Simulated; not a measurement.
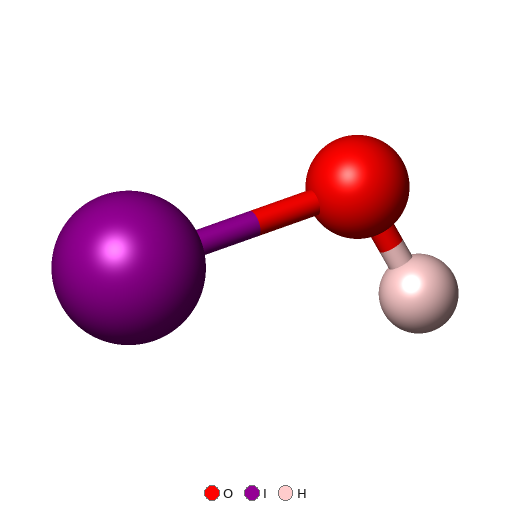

The picture shows the input geometry.

Input file:

```yaml
crystal:
  periodic: [false, false, false]
  atoms:
    - {symbol: O, position_ang: [-0.376304, -0.467539, -0.253436]}
    - {symbol: I, position_ang: [1.247116, 0.129907, 0.697011]}
    - {symbol: H, position_ang: [-0.870812, 0.337632, -0.443575]}
basis:
  gaussian: {orbitals: def2-SVP}
hamiltonian: {xc: {name: revPBE}}
md: {timestep: 1 fs, n_steps: 20, ensemble: nvt_langevin, temperature: 500, initial_velocities: maxwell_boltzmann, friction: 0.01, seed: 385}
```

Command:

```sh
dft run in.yaml --threads 4 --pin off --events-out ev --progress --plain --max-ram 10444MiB
```

Result (its end):

```
mean field -10161.82347947 eV, -373.4401249393 hartree, gradient 8.5e-5 eV, S^2 0.000000; 0 other end points of the search recorded, 0 dependent functions left out
the calculation of the forces begins
reference -10161.82350537 eV, -373.4401258908 hartree; 17, 17 occupied and 28, 28 virtual orbitals, 517 factors
md step    19: t =    19.00 fs  T =   473.2 K  F+E_penalty+E_count = -10161.82347947 eV  E_kin = 0.183507 eV  (23 SCF iters)
these checks for a lower state are left out or cut short: starts, cluster_reference, orbital_swaps, neighbouring_geometries, increment
517 factors; their error is unknown
mean field -10161.81782478 eV, -373.4399171333 hartree, gradient 8.4e-5 eV, S^2 0.000000; 0 other end points of the search recorded, 0 dependent functions left out
the calculation of the forces begins
reference -10161.81785088 eV, -373.4399180922 hartree; 17, 17 occupied and 28, 28 virtual orbitals, 517 factors
517 factors; their error is unknown
mean field -10161.81782478 eV, -373.4399171333 hartree, gradient 8.4e-5 eV, S^2 0.000000; 1 other end points of the search recorded, 0 dependent functions left out
the calculation of the forces begins
reference -10161.81785088 eV, -373.4399180922 hartree; 17, 17 occupied and 28, 28 virtual orbitals, 517 factors
md step    20: t =    20.00 fs  T =   509.5 K  F+E_penalty+E_count = -10161.81782478 eV  E_kin = 0.197591 eV  (26 SCF iters)
Total energy: -10161.81785088 eV, -373.4399180922 hartree
Atom 0 at    -0.393767    -0.571588    -0.322978 Å, force    -0.110180     0.524222     0.424887 eV/Å
Atom 1 at     1.252292     0.169666     0.716108 Å, force    -0.192437    -0.139723    -0.167200 eV/Å
Atom 2 at    -1.098556     0.035260     0.028468 Å, force     0.302617    -0.384499    -0.257688 eV/Å
Dipole moment:    -0.059696     0.257745     0.207561 e Å
```

The calculation finished and met its thresholds.

Time and hardware: the run behind this (3 atoms in its input) took 4.7 s (wall time) on 4 threads of Arm Neoverse V1. The host was shared, and the program was a development build.
